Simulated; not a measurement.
# Honeycomb GeSe monolayer in a perpendicular field, part 2 of 4

Wanted: the out-of-plane response of the honeycomb GeSe monolayer. A positive field points along +c.

Plane-wave DFT, r2SCAN-D4, built-in PAW (the session's first sound run).

So far. Step 2 (Relaxation): The lattice constant a goes from 3.670 to 3.620 Å.

### 3. Atoms held, field 0

A sawtooth potential applies the field, turning back in the middle of the vacuum. With the dipole correction the typed value is the field outside the slab. The induced dipole is small, so the SCF threshold is tight.

The cell differs from the one that the last finished run ended in (c 33.950 → 19.429 Å).

File input.yaml:

```yaml
crystal:
  lattice:
    - [3.6201391546, 0.0, 0.0]
    - [-1.8100695773, 3.1351324732, 0.0]
    - [0.0, 0.0, 19.4287189723]
  atoms:
    - { symbol: Se, position: [0.6666666667, 0.3333333333, 0.4632317763] }
    - { symbol: Ge, position: [0.3333333333, 0.6666666667, 0.5367682237] }
kpoints:
  mp_grid: { grid: [18, 18, 1] }
  band_path:
    path: [[0, 0, 0], [0.5, 0, 0], [0.33333333, 0.33333333, 0], [0, 0, 0]]
    npoints: 16
hamiltonian:
  xc: r2scan
  dispersion: d4
scf:
  occupations: { method: fermi_dirac, width: 0.05 }
  convergence: { dr2_threshold: 1.0e-10 }
efield:
  axis: 3
  dipole_correction: true
  ramp_position: 0.97
  ramp_width: 0.06
  amplitude: 0
output:
  dos: { projected: true, e_range: [-6, 5] }
  bader: true
  write_potential: true
  write_density: true
  volumetric_format: npy
  elf: true
```

Launch:

```
$ dft run input.yaml --threads 4 --pin off --max-ram 6144MiB --backend cpu --events-out ev --progress --plain --runs-dir out
```

Numbers of over 12 decimals in the logs are rounded to 6 here.

What it wrote:

```text
[...]
Crystal: 2 atoms, lattice volume = 220.508 Å³
Basis set: ecut = 500 eV, 5687 PW (Γ), exchange–correlation on 108×108×576 points (64 copies of the dense FFT grid, shifted against one another)
Bands: 19, of which v1, the nominal top of the filled ones, is band 15 counted from 1 (14 counted from 0)
Symmetry: 6 space group operations
[...]
k-points: 37 of 324 (time reversal used)
[...]
SCF iter   1: F=—  HF=-9781.441259 eV  |F-HF|=—  |Δ(HF+E_count)|=         —  Δρ=2.44e-3  dr2=1.34e-2  dr2_τ=3.98e-3  ethr=1.77e-3  p=0.061 e·Å  D=4.99e-2 V/Å  ΔV_dip=-0.97 eV  dr2_dipole=1.90e-3  V_vac-E_F(+/−)=4.39/5.36 eV  ⟨swp⟩=6.7  Hψ=3847  notcnv=0
efield: sawtooth ramp at fractional position 0.9700 (set: `efield.ramp_position`, or a place that a band, a saddle search or an elastic batch's reference lends), width 0.0600; the density the first Hamiltonian is built on has a dipole p = 0.061 e·Å; the dipole correction subtracts the counter field D = 4.99e-2 V/Å, which shifts the + side's vacuum level by -0.97 eV against the − side's; the planar-averaged density in the ramp window peaks in size at 1.0e-5 e/Å³
[...]
SCF iter   2: F=—  HF=-9781.447799 eV  |F-HF|=—  |Δ(HF+E_count)|=   6.54e-3  Δρ=1.09e-3  dr2=1.04e-2  dr2_τ=5.03e-5  ethr=4.48e-5  p=0.027 e·Å  D=2.19e-2 V/Å  ΔV_dip=-0.43 eV  dr2_dipole=8.32e-4  V_vac-E_F(+/−)=4.62/5.05 eV  ⟨swp⟩=3.2  Hψ=1565  notcnv=0
[...]
SCF iter   9: F=-9781.448147 eV  HF=-9781.448147 eV  |F-HF|=3.07e-10  |Δ(HF+E_count)|=   5.79e-9  Δρ=1.92e-7  dr2=9.94e-11  dr2_τ=2.03e-12  ethr=1.00e-12  p=0.021 e·Å  D=1.70e-2 V/Å  ΔV_dip=-0.33 eV  dr2_dipole=1.48e-12  V_vac-E_F(+/−)=4.59/4.92 eV  ⟨swp⟩=3.4  Hψ=3012  notcnv=0
SCF 1 converged in 9 iterations: F = -9781.448147 eV  dr2 = 9.94e-11
[...]
NSCF: frozen V_eff on 49 k-points
efield: sawtooth ramp at fractional position 0.9700 (kept from the solve that this one continues, or follows in the run), width 0.0600; the density the first Hamiltonian is built on has a dipole p = 0.021 e·Å; the dipole correction subtracts the counter field D = 1.70e-2 V/Å, which shifts the + side's vacuum level by -0.33 eV against the − side's; the planar-averaged density in the ramp window peaks in size at 2.2e-6 e/Å³
[...]
SCF converged after 9 iterations
Free energy (F): -9781.448147 eV
[...]
Internal energy: -9781.448147 eV  (E = F + TS)
E sigma→0 (E₀):  -9781.448147 eV
Fermi energy:    -1.910687 eV
Dipole field:    D = 0.016981 V/Å  (p = 0.020693 e·Å, saw-weighted, corrected)
Work function:   Φ+ = 4.5942 eV   Φ− = 4.9241 eV
Levels:          The Fermi level and band energies are counted from a zero that moves with the ramp; work functions are not
[...]
--- Band table (eV; the first three rows and the last of 37) ---
  k-point 0: bands = [... 11 lower, -9.7910, -3.5196, -3.3968, -3.3968, -0.1360, 1.7444, 1.7444, 2.7103]
  k-point 1: bands = [... 11 lower, -9.7775, -3.7781, -3.4634, -3.4266, 0.0921, 1.6344, 1.8093, 2.7634]
  k-point 2: bands = [... 11 lower, -9.7443, -4.4577, -3.6436, -3.3850, 0.3713, 1.5522, 1.9719, 2.9213]
  k-point 36: bands = [... 11 lower, -10.7748, -7.2090, -5.4779, -4.1788, -0.4269, 1.8404, 2.5650, 6.0760]
--- Bader charges: 2 sites ---
  site symbol  charge [e]  shift [e]
     0     Se     -0.6068     0.0014
     1     Ge      0.6068     0.0014
  estimated error of the sums over rays = 3.1e-4 e
```

It took 18 s on 4 threads of Arm Neoverse V1, shared host; peak memory 0.91 GiB.

Reading the cycles: dr2 is the Hartree energy of the density residual (eV), the measure of convergence; HF is the Harris–Foulkes estimate of the energy, which meets the free energy F at convergence.

Numbers from this step:

```
gap on the k-mesh                  : 2.640 eV
dipole along the normal            : 0.02069 e·Å
gap along the path                 : 2.635 eV
smallest direct gap along the path : 2.853 eV
step between the vacuum levels     : -0.3299 eV
ionisation energy, upper face      : 5.950 eV
electron affinity, upper face      : 3.315 eV
ionisation energy, lower face      : 6.280 eV
gap, the smaller of path and mesh  : 2.635 eV
```

Running mean over a fixed 2.6 Å (it still follows the layers) of the planar mean; the ramp of the sawtooth is left out. Electron's electrostatic potential energy less the Fermi level against z:

| z (Å) | electron's electrostatic potential energy less the Fermi level (eV) |
| --- | --- |
| 3 | 4.92 |
| 4 | 4.92 |
| 5 | 4.92 |
| 6 | 4.89 |
| 7 | 4.20 |
| 8 | 1.06 |
| 9 | -3.17 |
| 10 | -5.19 |
| 11 | -2.16 |
| 12 | 2.34 |
| 13 | 4.41 |
| 14 | 4.58 |
| 15 | 4.59 |
| 16 | 4.59 |

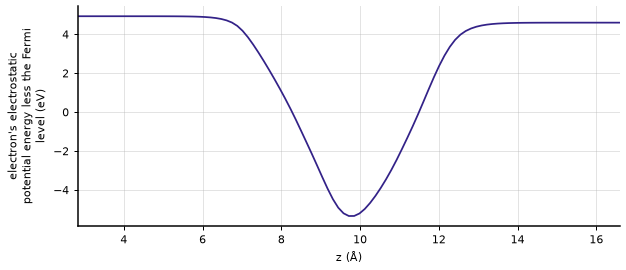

Electron's electrostatic potential energy less the Fermi level against z.

The density of states has structure finer than the step of the table below, so its rows give means over 0.5 eV, whole bins alone (the curve runs from -6 to 3.26 eV). Peaks (eV: height): -4.54: 5.76, -3.71: 2.70, -2.22: 5.09, -1.40: 6.60, 1.91: 4.23, 2.16: 3.28.

Table of density of states by energy, zero at the Fermi level of the run, which the smearing sets inside the gap; means over each step:

| energy (eV) | density of states (states/eV a cell) |
| --- | --- |
| -5.5 | 0.0170 |
| -5.0 | 0.494 |
| -4.5 | 2.49 |
| -4.0 | 1.10 |
| -3.5 | 1.41 |
| -3.0 | 1.15 |
| -2.5 | 0.892 |
| -2.0 | 2.28 |
| -1.5 | 2.26 |
| -1.0 | 0 |
| -0.5 | 0 |
| 0.0 | 0 |
| 0.5 | 0 |
| 1.0 | 0 |
| 1.5 | 1.45 |
| 2.0 | 2.28 |
| 2.5 | 0.219 |
| 3.0 | 0.899 |

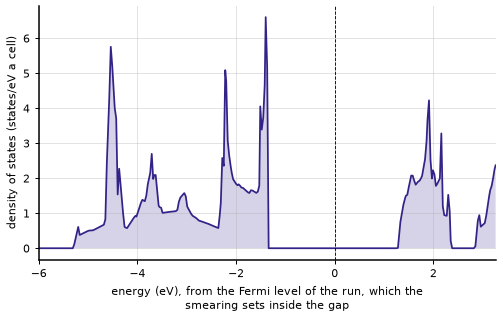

Density of states against energy.

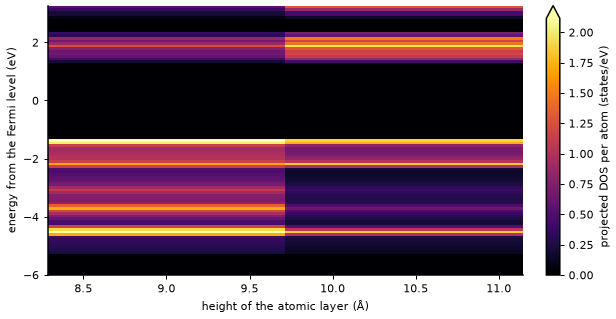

Projected DOS per atom over height of the atomic layer and energy from the Fermi level. Layers: Se Ge from below.

The electronic bands at the labelled points (eV, zero at the Fermi level of the run, which the smearing sets inside the gap):

| point | band 12 | band 13 | band 14 | band 15 | band 16 | band 17 | band 18 | band 19 |
| --- | --- | --- | --- | --- | --- | --- | --- | --- |
| Γ | -7.88 | -1.61 | -1.49 | -1.49 | 1.77 | 3.66 | 3.66 | 4.62 |
| M | -8.94 | -4.41 | -3.03 | -2.35 | 1.49 | 2.85 | 4.22 | 6.10 |
| K | -8.86 | -5.30 | -3.57 | -2.27 | 1.48 | 3.75 | 4.48 | 7.99 |
| Γ | -7.88 | -1.61 | -1.49 | -1.49 | 1.77 | 3.66 | 3.66 | 4.62 |

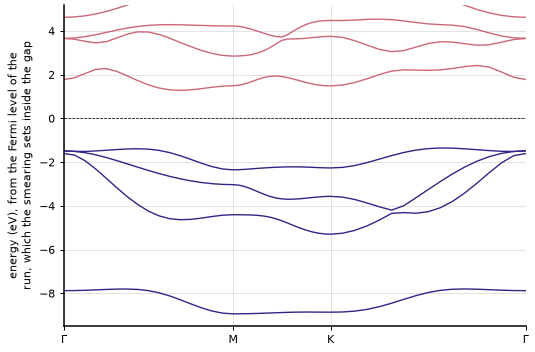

Electronic bands along the path; lines of filled and empty bands in two colours.

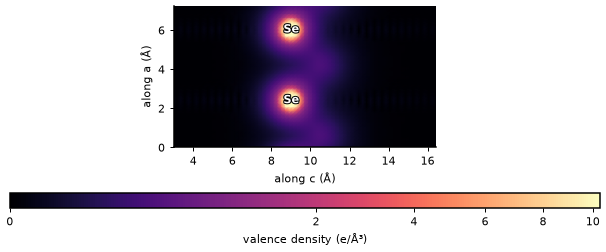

Valence density in the ca plane at fractional y = 0.333, with atoms of Se within 0.2 Å of it. It is the smooth field of the valence electrons, not physical close to the nuclei. The colour scale is stretched toward low values. The far vacuum is left out of the map.

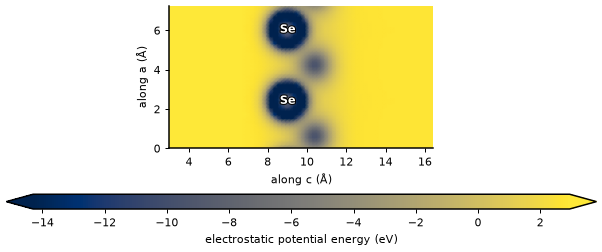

Electrostatic potential energy in the ca plane at fractional y = 0.333, with atoms of Se within 0.2 Å of it. With pseudopotentials it is smooth inside the atoms' cores, unlike the true potential. The far vacuum is left out of the map.

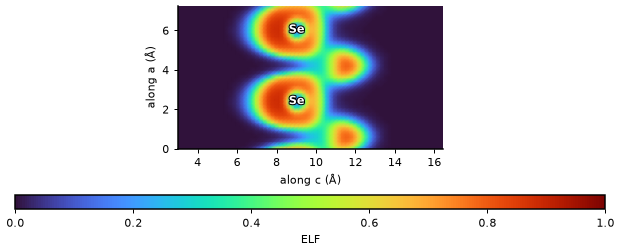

ELF in the ca plane at fractional y = 0.333, with atoms of Se within 0.2 Å of it. It is the smooth field of the valence electrons, not physical close to the nuclei. The far vacuum is left out of the map.

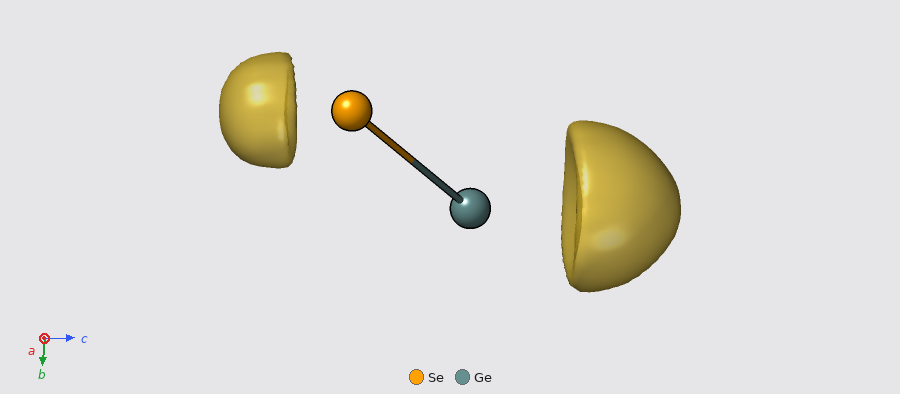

Surface of ELF = 0.85.

The gap is 2.64 eV, with the valence edge 5.95 eV and the conduction edge 3.31 eV under the upper vacuum level.

### 4. Single point, field 0.1 V/Å

Edit input.yaml of step 3 so:

```diff
@@ -22,8 +22,6 @@
   dipole_correction: true
-  ramp_position: 0.97
-  ramp_width: 0.06
-  amplitude: 0
+  ramp_position: 0.9434
+  ramp_width: 0.1132
+  amplitude: 0.1
 output:
-  dos: { projected: true, e_range: [-6, 5] }
-  bader: true
   write_potential: true
@@ -31,2 +29 @@
   volumetric_format: npy
-  elf: true
```

What it wrote:

```text
[...]
Crystal: 2 atoms, lattice volume = 220.508 Å³
Basis set: ecut = 500 eV, 5687 PW (Γ), exchange–correlation on 108×108×576 points (64 copies of the dense FFT grid, shifted against one another)
Bands: 19, of which v1, the nominal top of the filled ones, is band 15 counted from 1 (14 counted from 0)
Symmetry: 6 space group operations
[...]
--- Band table (eV; the first three rows and the last of 37) ---
  k-point 0: bands = [... 11 lower, -9.7825, -3.5118, -3.3914, -3.3914, -0.1185, 1.7534, 1.7534, 2.6357]
  k-point 1: bands = [... 11 lower, -9.7690, -3.7751, -3.4580, -3.4158, 0.1102, 1.6409, 1.8183, 2.6916]
  k-point 2: bands = [... 11 lower, -9.7358, -4.4545, -3.6381, -3.3738, 0.3895, 1.5583, 1.9810, 2.8438]
  k-point 36: bands = [... 11 lower, -10.7665, -7.2031, -5.4766, -4.1666, -0.4163, 1.8550, 2.5793, 6.0762]
[key lines of the parts left out:]
SCF converged after 10 iterations
Free energy (F): -9781.451444 eV
Fermi energy:    -1.899756 eV
Dipole field:    D = 0.037122 V/Å  (p = 0.045237 e·Å, saw-weighted, corrected)
```

Run time: 13 s. Hardware: 4 threads; peak memory 0.92 GiB.

The dipole is 0.0452 e·Å, 0.0245 e·Å from its value without field, and the gap 2.636 eV.

### 5. Atoms held, field -0.1 V/Å

Edit input.yaml of step 4 so:

```diff
@@ -24,3 +24,3 @@
   ramp_width: 0.1132
-  amplitude: 0.1
+  amplitude: -0.1
 output:
```

What it wrote:

```text
[...]
Crystal: 2 atoms, lattice volume = 220.508 Å³
Basis set: ecut = 500 eV, 5687 PW (Γ), exchange–correlation on 108×108×576 points (64 copies of the dense FFT grid, shifted against one another)
Bands: 19, of which v1, the nominal top of the filled ones, is band 15 counted from 1 (14 counted from 0)
Symmetry: 6 space group operations
[...]
--- Band table (eV; the first three rows and the last of 37) ---
  k-point 0: bands = [... 11 lower, -9.8008, -3.5291, -3.4035, -3.4035, -0.1557, 1.7342, 1.7342, 2.3920]
  k-point 1: bands = [... 11 lower, -9.7873, -3.7825, -3.4702, -3.4390, 0.0717, 1.6260, 1.7990, 2.4448]
  k-point 2: bands = [... 11 lower, -9.7542, -4.4623, -3.6504, -3.3978, 0.3507, 1.5419, 1.9615, 2.6052]
  k-point 36: bands = [... 11 lower, -10.7844, -7.2162, -5.4805, -4.1922, -0.4389, 1.8242, 2.5490, 6.0601]
[key lines of the parts left out:]
SCF converged after 10 iterations
Free energy (F): -9781.447307 eV
Fermi energy:    -1.923069 eV
Dipole field:    D = -0.003196 V/Å  (p = -0.003895 e·Å, saw-weighted, corrected)
```

Wall time 13 s (4 threads); peak memory 0.92 GiB.

The dipole is -0.00389 e·Å, -0.0246 e·Å from its value without field, and the gap 2.635 eV.

### 6. Atoms held, field 0.5 V/Å

Edit input.yaml of step 5 so:

```diff
@@ -22,5 +22,5 @@
   dipole_correction: true
-  ramp_position: 0.9434
-  ramp_width: 0.1132
-  amplitude: -0.1
+  ramp_position: 0.8593
+  ramp_width: 0.2814
+  amplitude: 0.5
 output:
```

What it wrote:

```text
[...]
Crystal: 2 atoms, lattice volume = 220.508 Å³
Basis set: ecut = 500 eV, 5687 PW (Γ), exchange–correlation on 108×108×576 points (64 copies of the dense FFT grid, shifted against one another)
Bands: 19, of which v1, the nominal top of the filled ones, is band 15 counted from 1 (14 counted from 0)
Symmetry: 6 space group operations
[...]
--- Band table (eV; the first three rows and the last of 37) ---
  k-point 0: bands = [... 11 lower, -9.7610, -3.4962, -3.3826, -3.3826, -0.0692, 1.4401, 1.7769, 1.7769]
  k-point 1: bands = [... 11 lower, -9.7474, -3.7764, -3.4491, -3.3875, 0.1603, 1.4585, 1.6927, 1.8420]
  k-point 2: bands = [... 11 lower, -9.7140, -4.4549, -3.6288, -3.3432, 0.4414, 1.4576, 1.7574, 2.0052]
  k-point 36: bands = [... 11 lower, -10.7460, -7.1922, -5.4837, -4.1299, -0.3864, 1.8982, 2.6202, 5.9029]
[key lines of the parts left out:]
SCF converged after 10 iterations
Free energy (F): -9781.489151 eV
Fermi energy:    -1.870110 eV
Dipole field:    D = 0.117605 V/Å  (p = 0.143314 e·Å, saw-weighted, corrected)
```

It took 13 s on 4 threads; peak memory 0.92 GiB; 52 s of CPU time.

The dipole is 0.143 e·Å, 0.123 e·Å from its value without field, and the gap 2.635 eV.

### 7. Single point, field -0.3 V/Å

Edit input.yaml of step 6 so:

```diff
@@ -22,6 +22,8 @@
   dipole_correction: true
-  ramp_position: 0.8593
-  ramp_width: 0.2814
-  amplitude: 0.5
+  ramp_position: 0.9397
+  ramp_width: 0.1206
+  amplitude: -0.3
 output:
+  dos: { projected: true, e_range: [-6, 5] }
+  bader: true
   write_potential: true
@@ -29 +31,2 @@
   volumetric_format: npy
+  elf: true
```

What it wrote:

```text
[...]
Crystal: 2 atoms, lattice volume = 220.508 Å³
Basis set: ecut = 500 eV, 5687 PW (Γ), exchange–correlation on 108×108×576 points (64 copies of the dense FFT grid, shifted against one another)
Bands: 19, of which v1, the nominal top of the filled ones, is band 15 counted from 1 (14 counted from 0)
Symmetry: 6 space group operations
[...]
k-point 1: bands = [... 11 lower, -9.8107, -3.7954, -3.4877, -3.4684, 0.0225, 1.5996, 1.7046, 1.7746]
  k-point 2: bands = [... 11 lower, -9.7777, -4.4756, -3.6680, -3.4279, 0.3009, 1.4978, 1.8765, 1.9369]
  k-point 36: bands = [... 11 lower, -10.8074, -7.2344, -5.4896, -4.2228, -0.4668, 1.7873, 2.5119, 5.9655]
--- Bader charges: 2 sites ---
  site symbol  charge [e]  shift [e]
     0     Se     -0.5875     0.0014
     1     Ge      0.5875     0.0014
  estimated error of the sums over rays = 3.1e-4 e
[key lines of the parts left out:]
SCF converged after 10 iterations
Free energy (F): -9781.453017 eV
Fermi energy:    -1.952153 eV
Dipole field:    D = -0.043697 V/Å  (p = -0.053250 e·Å, saw-weighted, corrected)
```

Run time: 18 s. Hardware: 4 threads; peak memory 0.92 GiB; 70 s of CPU time.

The dipole is -0.0532 e·Å, -0.0739 e·Å from its value without field, and the gap 2.633 eV.

### 8. Response, atoms held

This step: plane-wave DFT, r2SCAN-D4, built-in PAW; response to a field along the normal, atoms held.

The dipoles give the slope, and the difference of two potentials shows where the field is screened.

Numbers from this step:

| Item | Value |
| --- | --- |
| equivalent conductor thickness p/(ε₀AE) | 3.917 Å |
| distance between the outer atoms | 1.429 Å |

Dipole of the cell against applied field:

| applied field (V/Å) | dipole of the cell (e·Å) |
| --- | --- |
| -0.300 | -0.0532 |
| -0.100 | -0.00389 |
| 0.000 | 0.0207 |
| 0.100 | 0.0452 |
| 0.500 | 0.143 |

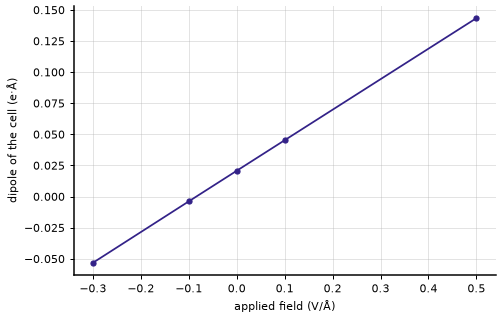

Dipole of the cell against applied field.

Local field over the applied field, running mean. From the potentials at -0.1 and 0.1 V/Å; running mean over 2.5 Å. Table of local field over applied field by z:

| z (Å) | local field over applied field |
| --- | --- |
| 5 | 0.996 |
| 6 | 0.964 |
| 7 | 0.796 |
| 8 | 0.455 |
| 9 | 0.133 |
| 10 | 0.0526 |
| 11 | 0.248 |
| 12 | 0.586 |
| 13 | 0.876 |
| 14 | 0.980 |
| 15 | 0.997 |

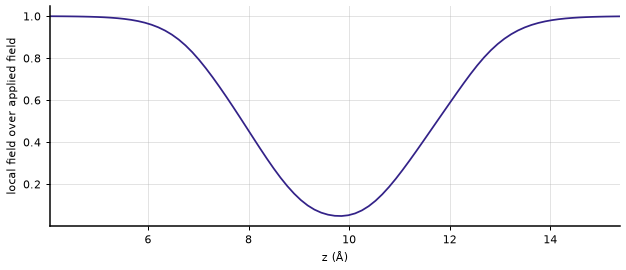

Local field over applied field against z.

Electrons, planar mean, per unit field. Table of induced electron density by z:

| z (Å) | induced electron density (e/Å³ per V/Å) |
| --- | --- |
| 4.5 | 5.5e-6 |
| 5.0 | 1.7e-5 |
| 5.5 | 5.4e-5 |
| 6.0 | 1.6e-4 |
| 6.5 | 4.7e-4 |
| 7.0 | 0.00121 |
| 7.5 | 0.00255 |
| 8.0 | 0.00347 |
| 8.5 | 0.00194 |
| 9.0 | 0.00110 |
| 9.5 | 3.1e-4 |
| 10.0 | -6.5e-4 |
| 10.5 | -8.1e-4 |
| 11.0 | -0.00130 |
| 11.5 | -0.00327 |
| 12.0 | -0.00275 |
| 12.5 | -0.00152 |
| 13.0 | -6.8e-4 |
| 13.5 | -2.6e-4 |
| 14.0 | -9.5e-5 |
| 14.5 | -3.3e-5 |
| 15.0 | -1.1e-5 |

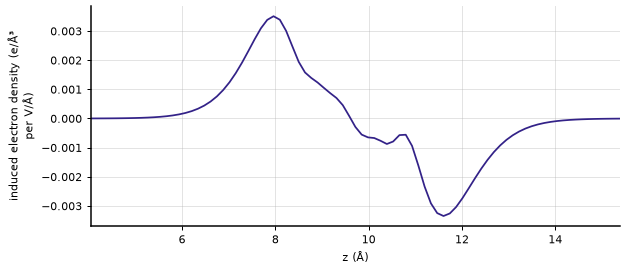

Induced electron density against z.

The smaller of the gaps on the path and on the k-mesh, counted as 0 under 0.03 eV. The gap stays at 2.63 eV for applied field from -0.3 to 0.5 V/Å.

By hand: between -0.1 and 0.1 V/Å the dipole changes by 0.04913 e·Å, a slope of 0.2457 e·Å²/V. A perfect conductor of thickness t has p = ε₀AEt, so t = 180.95 × 0.2457 / 11.350 = 3.92 Å (e/ε₀ = 180.95 V·Å, A in Å²).

The induced dipole is that of a conductor 3.92 Å thick.

[end of part 2 of 4]

[Logs are printed without paths, hosts, clocks, repeated set-up lines and the standing remarks that a program may print on its own settings, such as how far it seeks lower states.]

[Hosts, paths, dates, database ids (printed as entryN), source tags and the programs' standing remarks are cut or masked in the printed files.]

[Maps of the electrostatic potential energy from the program leave out the sawtooth potential of an applied field or a dipole correction, so their vacuum need not be flat; planar profiles and work functions include it.]
